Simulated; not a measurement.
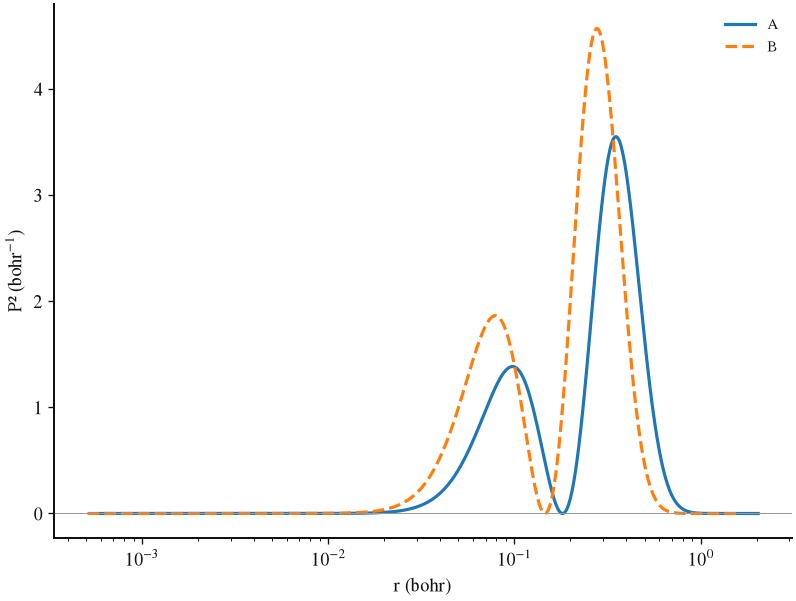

Two nuclei with the same 49 electrons, [Kr] 4d10 5s2 5p1 (high spin), were computed: Es⁵⁰⁺; Po³⁵⁺. Method: scalar-relativistic Kohn-Sham, PBE, spin-polarised, spherical densities, point nucleus; computed with the in-house radial solver.

The plot shows P² of the 4d down orbital in both runs (large components where relativistic).

Q: Which curve belongs to which run?

Answer: A is Po³⁵⁺ (⟨r⟩ = 0.368 bohr, eigenvalue −1720 eV); B is Es⁵⁰⁺ (⟨r⟩ = 0.288 bohr, eigenvalue −3121 eV). The larger nuclear charge pulls the orbital in.

Of two timed runs behind this, the shorter needed 0.23 s of wall time and the longer 0.24 s, on one thread (processor not recorded).
